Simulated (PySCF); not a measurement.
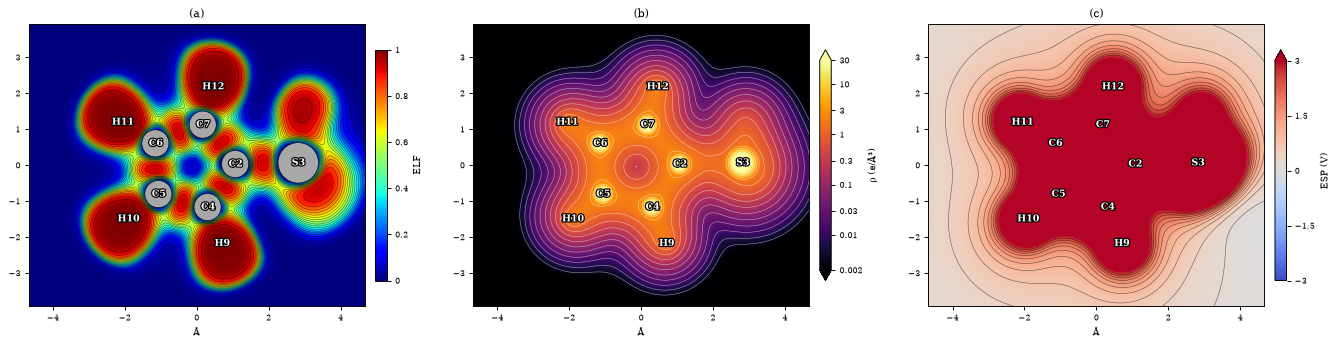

C5H5Cl3SZr (Zr(C5H4SH)Cl3). (a) electron localisation function; (b) electron density; (c) electrostatic potential on the plane of atoms C7, C6 and H11. Grey discs cover the atomic cores in the ELF map.

Geometry: PBE0-D3(BJ)/def2-SVP; core potentials replace the inner electrons of Zr.

Theory: B3LYP/def2-SVPD, SCF density, gas phase, scalar-relativistic core potentials on the heavy atoms in PySCF.

```yaml
atoms:
  - { symbol: Zr, position_ang: [0.0825, 0.2461, -1.3756] }
  - { symbol: C, position_ang: [0.0608, -0.9590, 0.8135] }
  - { symbol: S, position_ang: [0.4965, -2.6588, 0.8420] }
  - { symbol: C, position_ang: [-1.2596, -0.4870, 0.5844] }
  - { symbol: C, position_ang: [-1.2284, 0.9293, 0.6261] }
  - { symbol: C, position_ang: [0.1050, 1.3333, 0.8666] }
  - { symbol: C, position_ang: [0.9044, 0.1705, 0.9847] }
  - { symbol: H, position_ang: [1.8107, -2.4724, 0.5955] }
  - { symbol: H, position_ang: [-2.1339, -1.1098, 0.4016] }
  - { symbol: H, position_ang: [-2.0802, 1.5913, 0.4734] }
  - { symbol: H, position_ang: [0.4622, 2.3604, 0.9273] }
  - { symbol: H, position_ang: [1.9776, 0.1397, 1.1647] }
  - { symbol: Cl, position_ang: [2.2839, -0.4173, -1.9240] }
  - { symbol: Cl, position_ang: [-0.1599, 2.3970, -2.3113] }
  - { symbol: Cl, position_ang: [-1.3543, -1.1393, -2.6249] }
```

What does the map show?

The section cuts through C, S and H sites. C–C (1.41 Å): the density is about 2 e/Å³ at the midpoint; the ELF peaks at about 0.95 between the atoms (a covalent bond). C–S (1.75 Å): ρ at the midpoint is about 1.4 e/Å³; the ELF peaks at about 0.95 between the atoms: a covalent bond. C–H (1.09 Å): ρ is about 2 e/Å³ halfway; the ELF climbs to about 1 towards the hydrogen, as it does in any bond to H; a covalent bond by its length. The ELF also peaks beside S3, away from the bonds: lone-pair regions. The potential has no marked negative region in this plane.

Timing: the TDDFT B3LYP/def2-SVPD run behind this (15 atoms in its input) took 6.4 min of wall time on one thread of Arm Neoverse V1, with a peak memory of 1.5 GiB. The host was shared with other jobs.
